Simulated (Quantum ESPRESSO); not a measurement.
# Match the bands to the compounds

MgI₂ and SrI₂ in single layers of one structure, both from a PBE calculation by Quantum ESPRESSO. They differ in one element alone, Mg and Sr, which stand in one column of the periodic table. Each panel has its zero at its own valence-band top.

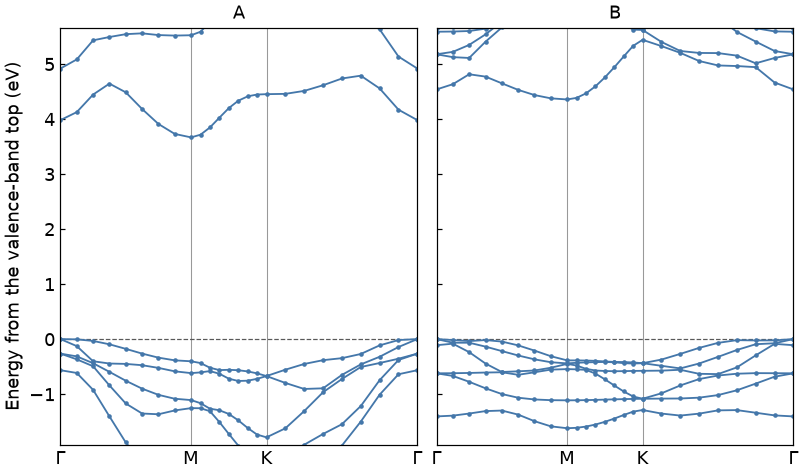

**Which panel shows which compound? The gap rises down the column in these runs.**

A is MgI₂ and B is SrI₂.

```
compound  a (Å)  gap on the path (eV)      kind  valence top  conduction bottom
    MgI₂   4.21                  3.67  indirect            Γ                  M
    SrI₂   4.83                  4.35  indirect            Γ                  M
```

Both gaps are indirect on this path. Spin–orbit coupling is left out, which matters most for the heaviest of them.

Measured cost of this study's runs, whether or not they are used above (Quantum ESPRESSO's pw.x, PBE, 3 atoms, cutoff 76 Ry), on shared hosts:

| run | formula | k-mesh | hardware | wall time |
| --- | --- | --- | --- | --- |
| SCF | MgI2 | 9×9×1 | 4 MPI ranks of Arm Neoverse V2 | 34 s |
| bands at fixed density | MgI2 | – | 4 MPI ranks of Arm Neoverse V2 | 19 s |
| SCF | SrI2 | 9×9×1 | 4 MPI ranks of Arm Neoverse V1 | 78 s |
| bands at fixed density | SrI2 | – | 4 MPI ranks of Arm Neoverse V1 | 45 s |

Each time is that of one step. Some steps read the files of earlier runs, which need not all be listed here.

[This study's Quantum ESPRESSO runs used version 7.5.]
